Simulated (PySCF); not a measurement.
**C2H11NOSi2 (SMILES CCO[SiH2][SiH2]N): density, localisation and related maps**

| atom | x (Å) | y (Å) | z (Å) |
| --- | --- | --- | --- |
| C | -2.9735 | -0.6035 | 0.0580 |
| C | -2.1689 | 0.6599 | -0.1681 |
| O | -0.8591 | 0.5593 | 0.3386 |
| Si | 0.4253 | -0.1683 | -0.4426 |
| Si | 2.3422 | 0.3409 | 0.7970 |
| N | 3.7000 | -0.2664 | -0.1070 |
| H | -4.0087 | -0.4725 | -0.2932 |
| H | -2.5383 | -1.4584 | -0.4828 |
| H | -2.9996 | -0.8550 | 1.1288 |
| H | -2.6500 | 1.5095 | 0.3448 |
| H | -2.1495 | 0.9104 | -1.2475 |
| H | 0.2414 | -1.6526 | -0.5632 |
| H | 0.5257 | 0.3602 | -1.8478 |
| H | 2.3458 | 1.8148 | 1.1008 |
| H | 2.3267 | -0.3688 | 2.1131 |
| H | 4.6035 | -0.3315 | 0.3503 |
| H | 3.8193 | 0.0362 | -1.0679 |

Geometry: PBE0-D3(BJ)/def2-SVP.

Computed with PBE0/pcSseg-1, SCF density, gas phase, non-relativistic in PySCF 2.14.0.

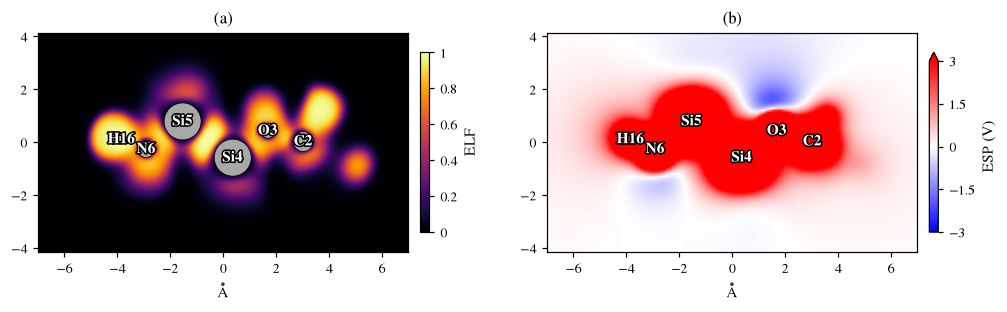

Figure 1. (a) electron localisation function; (b) molecular electrostatic potential on the plane of atoms O3, Si4 and Si5. Grey discs cover the atomic cores in the ELF map.

Describe what can be read from this map.

Answer. Atoms in the plane: C, O, Si, N and H. C–O (1.41 Å): the ELF peaks at about 0.85 between the atoms: a shared but strongly polarised pair. Si–O (1.67 Å): the ELF peaks at about 0.85 between the atoms; a shared but strongly polarised pair. Si–N (1.74 Å): the ELF peaks at about 0.90 between the atoms: a polar covalent bond. Si–Si (2.34 Å): the ELF peaks at about 1 between the atoms (a shared electron pair). N–H (1.01 Å): the ELF climbs to about 1 towards the hydrogen, as it does in any bond to H; a covalent bond by its length. The ELF also peaks beside O3, away from the bonds: lone-pair regions. In this plane, outside the dense part of the molecule, the potential is most negative (−2.0 V) near O3.

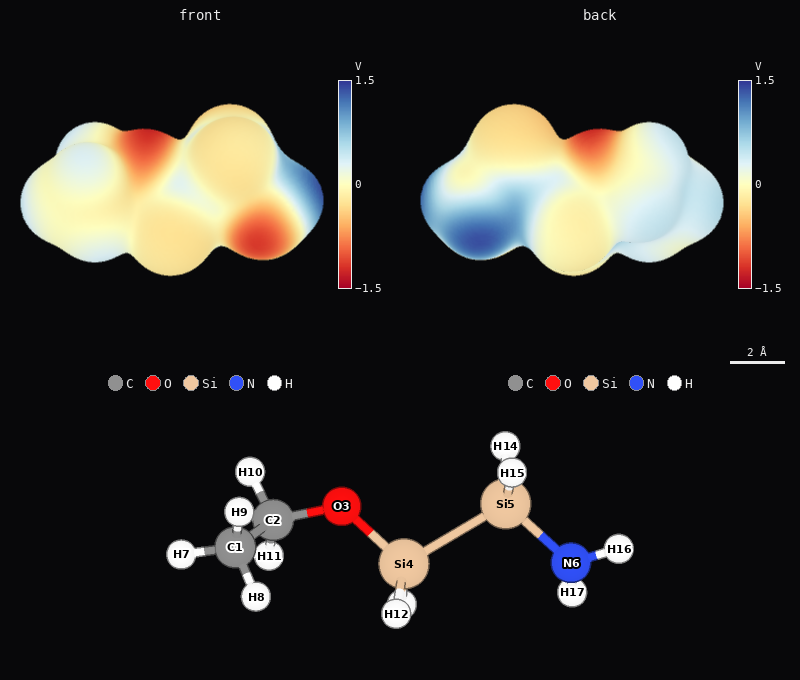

Figure 2. The molecular electrostatic potential painted on the density surface at 0.001 e/bohr³, seen from the front and from behind; red is negative and blue positive. The bare structure is drawn below in the same view.

Where is the surface potential most negative and most positive?

Answer. The most negative region (about −1.2 V) lies over O3, the most positive (about +1.3 V) over H16 and H17. O3 is a likely acceptor of a hydrogen bond.

The PBE0/pcSseg-1 NMR shielding run behind this (17 atoms in its input) needed 51 s on one thread of Arm Neoverse N1, with a peak memory of 0.81 GiB. The host was shared with other jobs.
